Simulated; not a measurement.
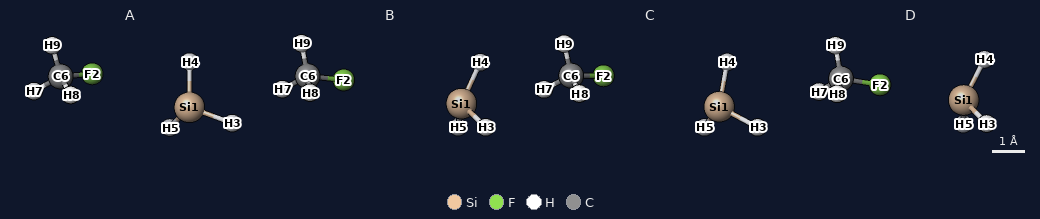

4 geometries from one relaxation of CH6FSi (multiplicity 2), in shuffled order. The picture is a ball-and-stick view, seen at a tilt.

The run was meant to prepare an end point of a later path (reaction) calculation, from a guessed geometry; whether the relaxed structure still is that end point isn't judged here.

All numbers below come from an electronic-structure code, UHF/def2-SVP. Settings: collinear spin; force threshold 0.03 eV/Å; at most 50 steps.

Question: Order the frames from highest to lowest energy.

Answer: D, B, C, A. They are steps 0, 6, 13, 21, at +5.90 kcal/mol, +0.93 kcal/mol, +0.51 kcal/mol relative to the last. After 20 accepted moves (21 points after the start) the energy has fallen by 5.90 kcal/mol. Largest force component: 0.64 eV/Å at the start, 0.023 eV/Å at the end. The line search rejected the trial step at point 4 of the run, counted from 0. The forces were under the threshold at step 7 (counted from 0), but the run went on from there. The atom that moves furthest after the best rigid fit is H3 (0.97 Å). Largest moves by element: H 0.97 Å, F 0.72 Å, Si 0.46 Å, C 0.15 Å. Some distances before and after: F2–C6 1.349 → 1.359 Å. Among the angles between lasting bonds that change: H4–Si1–H5 109.4° → 111.8°. The run took 13 s on 2 threads of AMD EPYC 7R43 64-Core Processor (Zen 3), on a shared host, peak memory 0.15 GiB.

Limits of the set-up: the start holds two separate molecules, 2.8 Å apart at their closest, whose relative position is a soft coordinate and is computed without a dispersion correction; Hartree-Fock leaves out electron correlation.
